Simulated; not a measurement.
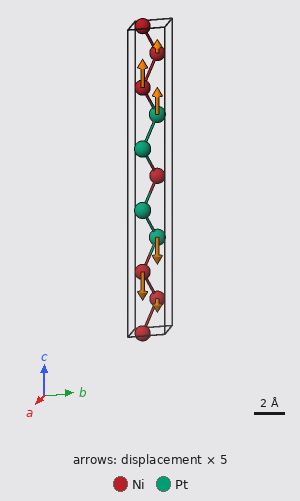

A relaxation of crystalline Ni$_{3}$Pt$_{2}$ (a generated structure, set up in P-6m2) (coarse preliminary run). The starting structure is drawn; orange arrows show the displacements (the part carried along by the change of the cell is left out), 5 times their true length.

The picture is a ball-and-stick view of the cell of the calculation, seen slightly off an axis.

The calculation used DFT PBE, scalar-relativistic, plane waves, PAW. Settings: plane-wave cutoff 420 eV; k-point mesh 6 × 6 × 1; occupations gaussian; smearing width 0.1 eV; collinear spin; cell and atoms relaxed; force threshold 0.04 eV/Å; at most 70 steps.

Question: What did the optimiser do to the structure, and how much energy did it gain?

Answer: The largest moves relative to the cell, 0.40 Å, are those of Ni atoms. Largest moves by element: Ni 0.40 Å, Pt 0.38 Å. The volume changes by +6.0 %, with a = b 2.611 → 2.684 Å (+2.8 %), c 21.120 → 21.175 Å (+0.3 %). Near-neighbour distances that change, for instance: Pt–Pt 2.595 → 2.927 Å, Ni–Ni 2.595 → 2.461 Å, Pt–Pt 2.611 → 2.684 Å, Ni–Ni 2.611 → 2.684 Å. The space group stays P-6m2 (No. 187). The energy falls by 1.934 eV per cell of the calculation in 4 accepted moves (5 points after the start). Largest force component: 3.7 eV/Å at the start, 0.014 eV/Å at the end. The pressure goes from 22.60 to −0.17 GPa. The SCF was repeated once at an unchanged geometry on a basis and grid sized afresh for the cell, which shifted the energy by 2.9 meV per cell of the calculation at most.

Limits of the set-up: the k-point mesh is coarse for a cell with partly filled bands.

Run time: the PBE cell relaxation behind this (10 atoms in its input) needed 55 s of wall time on 4 threads of Intel Xeon Platinum 8259CL (Skylake/Cascade Lake), with a peak memory of 0.77 GiB. The command was `dft run input.yaml --threads 4 --pin off --max-ram 8192MiB --backend cpu --events-out ev --progress --plain --runs-dir out`. The host was shared, so the time is rough. The program was a development build.
